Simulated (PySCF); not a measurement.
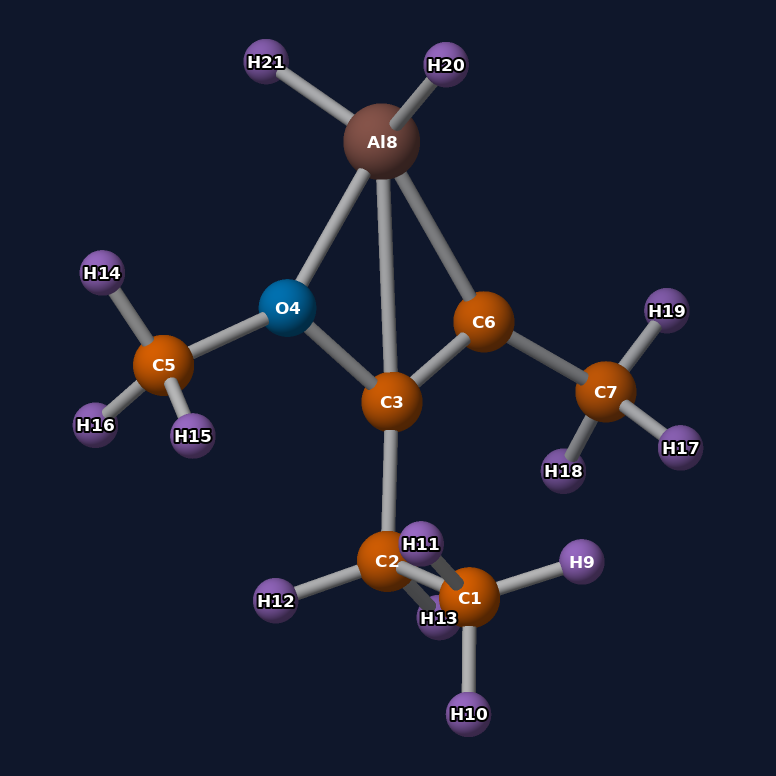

The geometry was computed by an optimisation with GFN2-xTB. No frequency run is at hand to confirm it as a minimum. Electric field gradients from the ground-state density, PBE0/pcSseg-1 (PySCF 2.14.0), non-relativistic apart from any core potentials.

Give the largest field-gradient component, the quadrupole coupling constant and the asymmetry for 17O at O4 (Q = −25.6 mb), 27Al at Al8 (Q = 146.6 mb), 2H at H9 (Q = 2.86 mb), 2H at H10 (Q = 2.86 mb).

```tsv
atom	V_zz (a.u.)	e²qQ/h (MHz)	η
O4	−1.950	11.73	0.81
Al8	0.966	33.3	0.39
H9	0.314	0.211	0.03
H10	0.315	0.212	0.02
```

The geometry is semi-empirical. Around Al such bond lengths and angles can be off by a tenth of an ångström or more and by several degrees, and values that hang on the shape move with them.

Run time: the PBE0/pcSseg-1 NMR shielding run behind this (21 atoms in its input) took 2.5 min of wall time on one thread of Intel Xeon at 2.5 GHz, with a peak memory of 0.96 GiB. The host was shared with other jobs, which can slow a run.
